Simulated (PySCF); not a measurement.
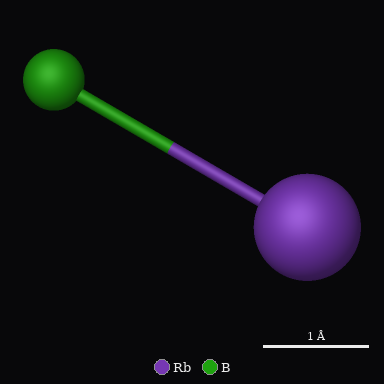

A diatomic species, drawn at its TPSSh/STO-3G (UKS) bond length. The species is neutral and a spin triplet. Singly occupied orbitals: π↑ σ↑. Program: PySCF 2.14.0; non-relativistic.

Give the equilibrium distance, the harmonic wavenumber and the dissociation energy to ground-configuration atoms with MP2/STO-3G (UHF); SCS-MP2/STO-3G (UHF); TPSSh/STO-3G (UKS); r2SCAN/STO-3G (UKS).

The species is RbB.

```csv
level,r_e (Å),ω_e (cm⁻¹),D_e (eV)
MP2/STO-3G (UHF),2.799,417,0.94
SCS-MP2/STO-3G (UHF),2.801,416,0.90
TPSSh/STO-3G (UKS),2.816,388,1.61
r2SCAN/STO-3G (UKS),2.822,386,1.76
```
